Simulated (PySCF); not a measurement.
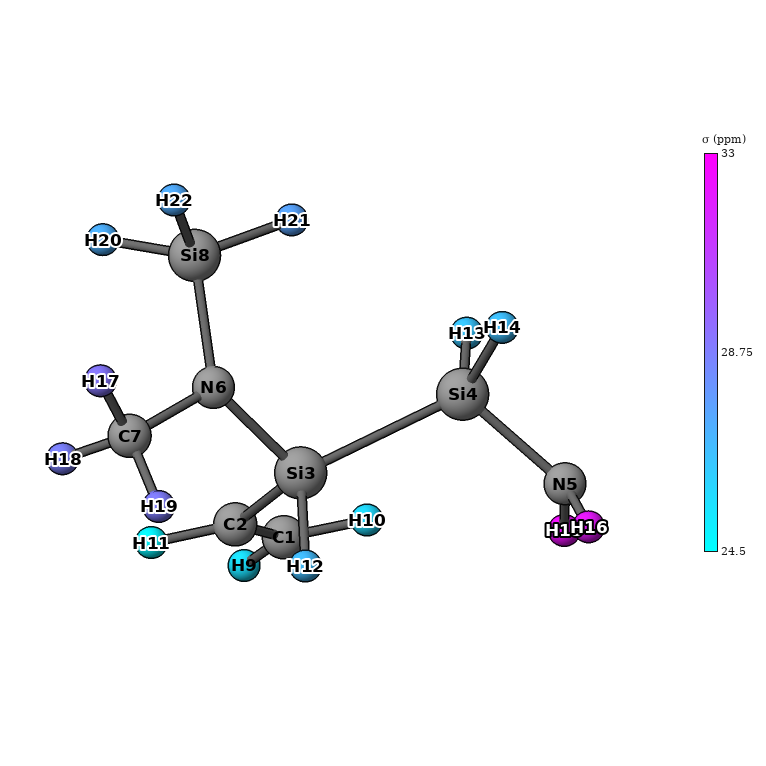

Atoms are coloured by their isotropic NMR shieldings (H only, the others grey). Computed geometry: GFN2-xTB optimisation. No frequency run is at hand to confirm it as a minimum. Method: GIAO PBE0/pcSseg-1 NMR shielding, non-relativistic, gas phase (PySCF 2.14.0).

List the isotropic NMR shieldings of the H atoms.

```tsv
atom	σ (ppm)
H9	25.47
H10	25.69
H11	24.82
H12	26.71
H13	26.41
H14	26.60
H15	32.52
H16	32.17
H17	28.99
H18	28.66
H19	28.81
H20	27.12
H21	27.52
H22	27.23
```

The geometry is semi-empirical. Around Si such bond lengths and angles can be off by a tenth of an ångström or more and by several degrees, and values that hang on the shape move with them.

The PBE0/pcSseg-1 NMR shielding run behind this (22 atoms in its input) took 1.9 min (wall time) on one thread of Arm Neoverse N1, with a peak memory of 1.1 GiB. The host was shared, so the time is rough.
